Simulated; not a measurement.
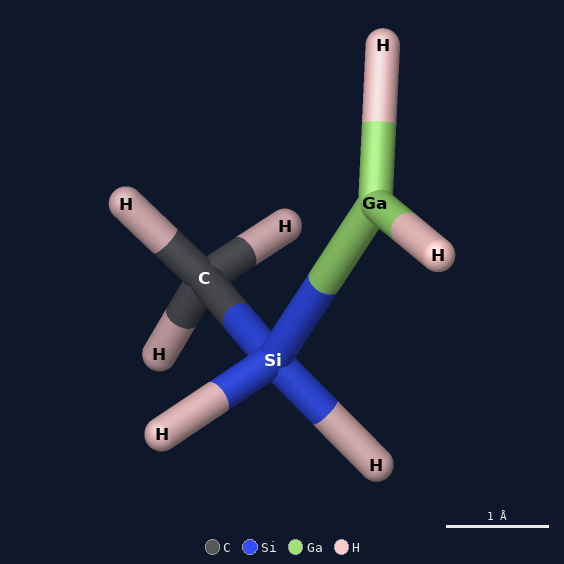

Starting geometry of the run.

Input:

```yaml
crystal:
  periodic: [false, false, false]
  atoms:
    - {symbol: C, position_ang: [-1.382770, 0.623708, -0.571789]}
    - {symbol: Si, position_ang: [0.049058, -0.591804, -0.492077]}
    - {symbol: Ga, position_ang: [1.659033, -0.126454, 1.245362]}
    - {symbol: H, position_ang: [-2.074240, 0.360866, -1.375441]}
    - {symbol: H, position_ang: [-1.020341, 1.638176, -0.751930]}
    - {symbol: H, position_ang: [-1.938855, 0.629612, 0.368255]}
    - {symbol: H, position_ang: [0.762773, -0.610640, -1.804693]}
    - {symbol: H, position_ang: [-0.479453, -1.974458, -0.288069]}
    - {symbol: H, position_ang: [1.504815, 1.100241, 2.224506]}
    - {symbol: H, position_ang: [2.919981, -1.049257, 1.445864]}
basis:
  gaussian: {orbitals: def2-SVP}
hamiltonian: {xc: {name: PBE}}
md: {timestep: 0.5 fs, n_steps: 50, ensemble: nvt_langevin, temperature: 300, initial_velocities: maxwell_boltzmann, friction: 0.01, seed: 923}
```

Command:

```sh
dft run in.yaml --threads 2 --pin off --events-out ev --progress --plain --max-ram 4352MiB
```

Output (its end):

```
mean field -61382.27270881 eV, -2255.7569156499 hartree, gradient 1.5e-5 eV, S^2 0.000000; 1 other end points of the search recorded, 0 dependent functions left out
the calculation of the forces begins
reference -61382.27275117 eV, -2255.7569172068 hartree; 29, 29 occupied and 70, 70 virtual orbitals, 1115 factors
md step    50: t =    25.00 fs  T =   264.7 K  F+E_penalty+E_count = -61382.27270881 eV  E_kin = 0.342160 eV  (26 SCF iters)
Total energy: -61382.27275117 eV, -2255.7569172068 hartree
Atom 0 at    -1.372467     0.800411    -0.789668 Å, force     0.888801    -0.029505    -0.697572 eV/Å
Atom 1 at     0.043916    -0.490938    -0.484533 Å, force    -0.736381     0.001636    -0.147435 eV/Å
Atom 2 at     1.617144    -0.177986     1.281285 Å, force     0.346158    -0.234958     0.213619 eV/Å
Atom 3 at    -1.879345     0.529459    -1.754655 Å, force     0.072350     0.184623     0.433865 eV/Å
Atom 4 at    -0.914090     1.823787    -0.907192 Å, force    -0.344018    -0.480286     0.078969 eV/Å
Atom 5 at    -2.102445     0.813078     0.032913 Å, force    -0.149205     0.005006     0.151867 eV/Å
Atom 6 at     0.976957    -0.557233    -1.691156 Å, force    -0.314051    -0.078421     0.041260 eV/Å
Atom 7 at    -0.622064    -1.874924    -0.269012 Å, force     0.351797     0.431260    -0.178690 eV/Å
Atom 8 at     1.516118     0.806506     2.542871 Å, force     0.128564    -0.169699    -0.182405 eV/Å
Atom 9 at     2.882414    -1.178087     1.031850 Å, force    -0.244015     0.370345     0.286523 eV/Å
Dipole moment:    -0.151599     0.145275    -0.021916 e Å
```

The run converged.

Run time: the run behind this (10 atoms in its input) took 86 s on 2 threads of Arm Neoverse V1. The host was shared, and the program was a development build.
